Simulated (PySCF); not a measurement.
**Excited-state calculation, with input and output: C₃H₇FO₃S**

The run: excited-state calculation of C₃H₇FO₃S. Method and program: TDDFT PBE0/def2-SVPD, vertical, gas phase, core orbitals frozen in the response (PySCF 2.14.0).

The geometry comes from this level: GFN2-xTB.

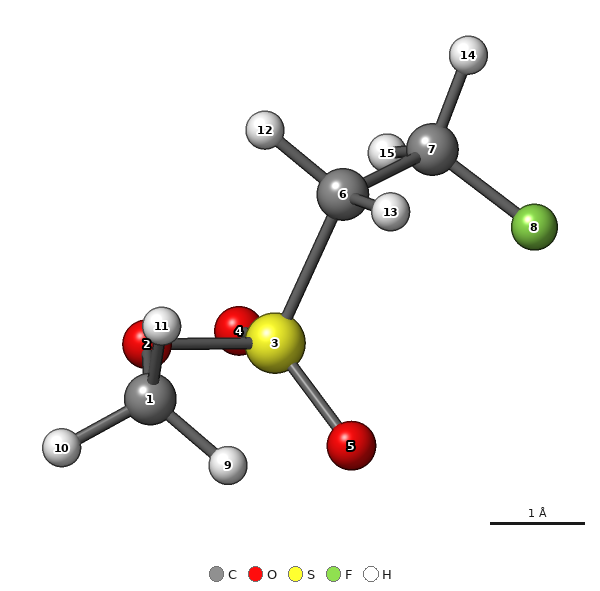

The structure as given in the input (ball-and-stick view, seen at a tilt; atoms are numbered from 1 in the order of the input). Bond lengths as drawn: C–C 1.51 Å, C–F 1.37 Å, C–H 1.08 to 1.10 Å, C–O 1.41 Å, C–S 1.83 Å and O–S 1.42 to 1.61 Å.

## The input
```
{"job": {"kind": "uv", "xc": "PBE0", "basis": "def2-SVPD", "nstates": 6, "ntriplets": 2}, "charge": 0, "multiplicity": 1}
C     -2.511696     0.089791    -0.108057
O     -1.478954    -0.259074    -1.008542
S     -0.122253    -0.879594    -0.396699
O      0.499196    -1.605624    -1.449802
O     -0.428204    -1.523624     0.838488
C      0.840473     0.643723    -0.106782
C      2.307230     0.283527    -0.086327
F      2.584463    -0.467283     1.023869
H     -2.395224    -0.484494     0.812733
H     -3.461667    -0.154071    -0.582285
H     -2.471958     1.160220     0.108427
H      0.610869     1.307631    -0.932113
H      0.513888     1.053877     0.843855
H      2.950410     1.170282    -0.031032
H      2.559013    -0.327299    -0.958956
```

The first line tells a small driver script what to run in PySCF; the rest is the geometry in Å.

Hardware: 1 CPU thread, shared host.

Command:
```bash
OMP_NUM_THREADS=1 python <driver script> task.json out
```

## What the program printed
```
coarse grid: 13568 points
cycle   1  E = -840.7589623727  dE =  1.816e+00  |g| = 1.166e+00  |ddm| = 5.134e+00
cycle   2  E = -840.2027824135  dE =  5.562e-01  |g| = 2.092e+00  |ddm| = 3.255e+00
cycle   3  E = -841.0040603681  dE = -8.013e-01  |g| = 2.047e-01  |ddm| = 2.225e+00
cycle   4  E = -841.0110733022  dE = -7.013e-03  |g| = 9.838e-02  |ddm| = 3.104e-01
cycle   5  E = -841.0127289219  dE = -1.656e-03  |g| = 2.656e-02  |ddm| = 1.005e-01
cycle   6  E = -841.0128809321  dE = -1.520e-04  |g| = 4.897e-03  |ddm| = 3.656e-02
cycle   7  E = -841.0128856886  dE = -4.757e-06  |g| = 1.523e-03  |ddm| = 7.380e-03
final grid: 128208 points
cycle   8  E = -841.1263509128  dE = -3.767e-05  |g| = 1.202e-02  |ddm| = 9.050e-02
cycle   9  E = -841.1263167800  dE =  3.413e-05  |g| = 1.779e-02  |ddm| = 3.080e-02
cycle  10  E = -841.1263802689  dE = -6.349e-05  |g| = 2.090e-03  |ddm| = 1.876e-02
cycle  11  E = -841.1263811101  dE = -8.413e-07  |g| = 4.514e-04  |ddm| = 2.515e-03
cycle  12  E = -841.1263811415  dE = -3.136e-08  |g| = 2.189e-04  |ddm| = 6.201e-04
cycle  13  E = -841.1263811506  dE = -9.141e-09  |g| = 3.054e-05  |ddm| = 2.400e-04
cycle  14  E = -841.1263811508  dE = -1.510e-10  |g| = 1.588e-05  |ddm| = 5.712e-05
```

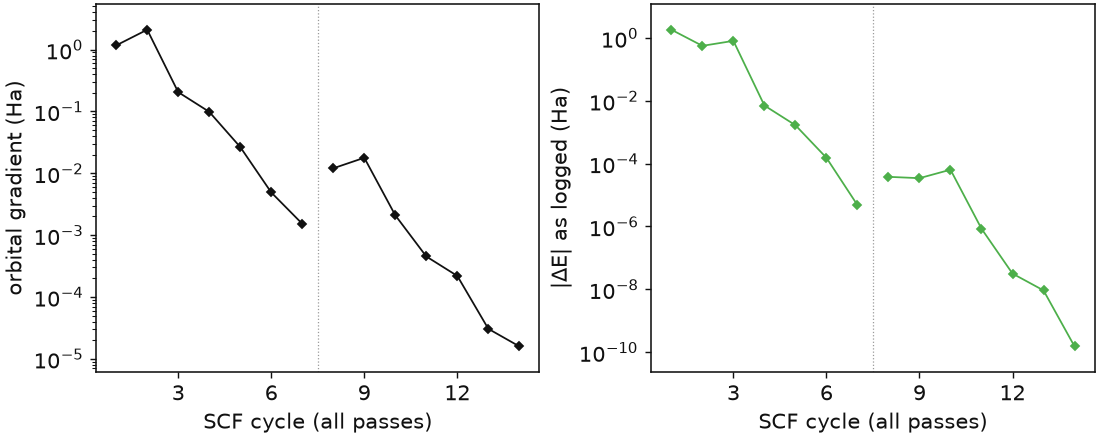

Convergence of the self-consistent field: orbital gradient and size of the energy change against the SCF cycle. The dotted line marks the change from a coarse to the final integration grid. The first 7 cycles use a coarse grid, the final grid takes over at cycle 8, and the field converges after 14 cycles in all.

```
converged SCF energy = -841.1263811508

Static polarisability (au): isotropic 67.774, principal 60.197 64.104 79.022

Singlet excitations
state   eV       nm        f      main configurations
  1   8.2425    150.4   0.00152   H->L 0.96
  2   8.4120    147.4   0.01284   H-1->L 0.88
  3   8.5223    145.5   0.00743   H-2->L 0.50, H->L+1 0.20, H->L+2 0.17
  4   8.6526    143.3   0.00417   H-1->L+2 0.50, H->L+2 0.16
  5   8.6901    142.7   0.09257   H-2->L 0.37, H->L+2 0.23, H-1->L+2 0.10
  6   8.8246    140.5   0.00646   H->L+1 0.56, H->L+2 0.14, H-2->L+2 0.11

Triplet excitations (Tamm-Dancoff, eV): 7.9486 8.0057
```

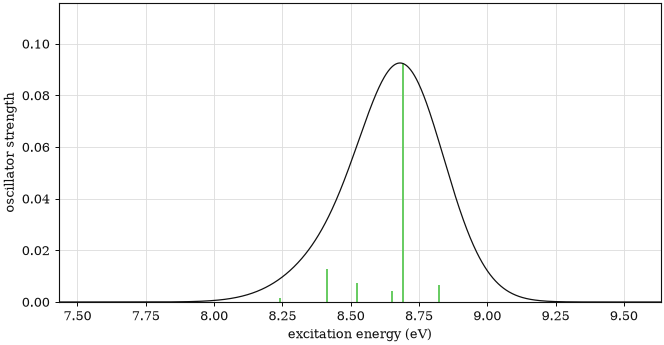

Computed excitations as sticks (degenerate states added up, dark ones marked on the axis), with a Gaussian envelope of 0.35 eV full width at half maximum, scaled to the tallest. Of the 6 states the lowest lies at 8.24 eV (f = 0.002); the strongest line is at 8.69 eV, or 143 nm (f = 0.093).

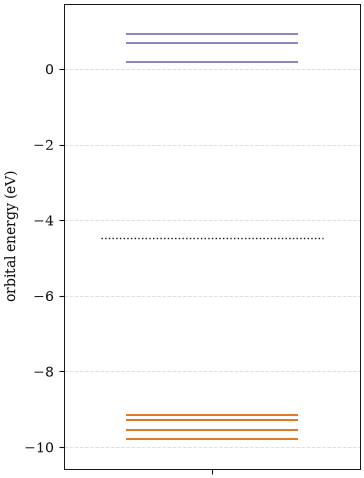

Orbital energies near the frontier; the dotted line parts filled from empty levels, and levels within 0.02 eV of each other stand side by side. Highest filled −9.16 eV, lowest empty 0.19 eV, 9.35 eV apart.

## Key numbers

| quantity | value |
| --- | --- |
| outcome | converged |
| total energy | −841.126381 hartree |
| HOMO | −9.16 eV |
| LUMO | 0.19 eV |
| dipole moment | 5.04 D |
| mean polarisability | 67.77 a.u. |
| lowest singlet excitation | 8.24 eV |
| wall time | 30 s |
| peak memory | 0.9 GiB |

Hardware used: one thread of AMD EPYC 9R14. The machine was shared with other jobs.
